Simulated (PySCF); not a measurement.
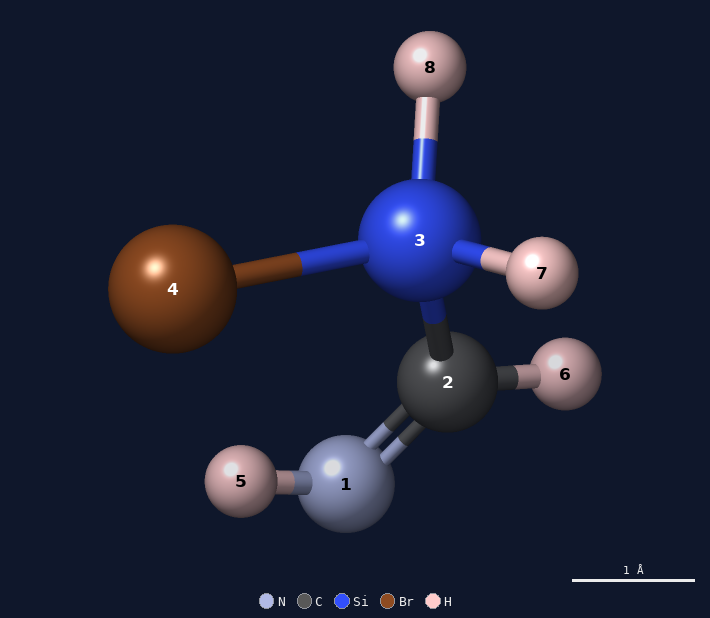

The atoms are numbered. Computed geometry: PBE0-D3(BJ)/def2-SVP optimisation. No frequency run is at hand to confirm it as a minimum.

List the bonds and their lengths.

| bond | length (Å) | order |
| --- | --- | --- |
| N1–C2 | 1.269 | double |
| N1–H5 | 1.031 | single |
| C2–Si3 | 1.900 | single |
| C2–H6 | 1.109 | single |
| Si3–Br4 | 2.229 | single |
| Si3–H7 | 1.490 | single |
| Si3–H8 | 1.490 | single |

The PBE0-D3(BJ)/def2-SVP geometry optimisation behind this (8 atoms in its input) took 14 s on one thread (processor not recorded).
